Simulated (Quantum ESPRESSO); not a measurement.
# Band structure of Zr₂CO₂

A single layer of Zr₂CO₂ with a hexagonal cell, 4.6 Å from its lowest to its highest nuclei, a = 3.307 Å in the plane. The bands below were calculated in Quantum ESPRESSO with the PBE functional and spin–orbit coupling (a plane-wave cutoff of 1007 eV). Dots are the computed points. Zero is the top of the valence band.

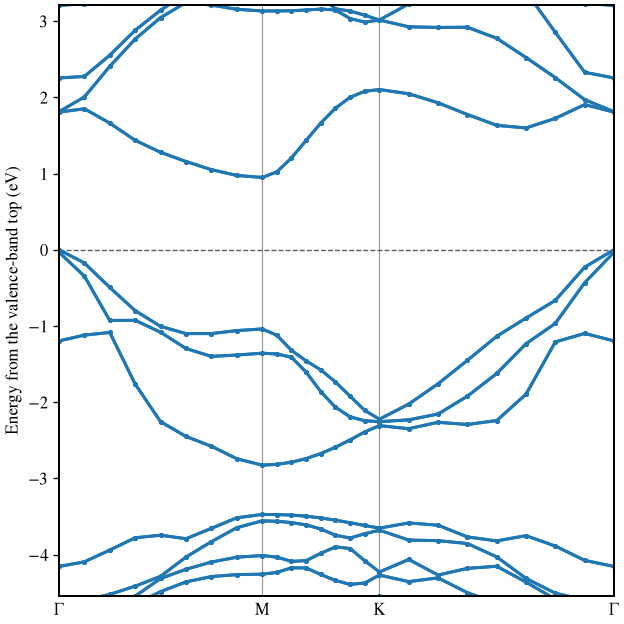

On the lines shown, the highest filled state is at Γ, the lowest empty one at M. The gap between them is 0.95 eV and indirect; the smallest vertical gap is 1.81 eV, at Γ. The top valence bands (3 of them) reach down to −2.8 eV. PBE as a rule gives too small a gap, so the measured one is probably larger.

| point | highest filled (eV) | lowest empty (eV) | difference (eV) |
| --- | --- | --- | --- |
| Γ | 0.00 | 1.81 | 1.81 |
| M | −1.04 | 0.95 | 1.99 |
| K | −2.22 | 2.10 | 4.33 |

Wall times in the study that this comes from, which may hold more runs than are used here (Quantum ESPRESSO's pw.x, PBE, spin-orbit, Zr2CO2, 5 atoms, cutoff 74 Ry), all on 4 MPI ranks of Intel Xeon Platinum 8259CL at 2.50GHz (Skylake/Cascade Lake), shared host:

| run | k-mesh | wall time |
| --- | --- | --- |
| SCF | 12×12×1 | 3.4 min |
| bands at fixed density | – | 55 s |

Each time is that of one step. Some steps read the files of earlier runs, which need not all be listed here.

[This study's Quantum ESPRESSO runs used version 7.5.]
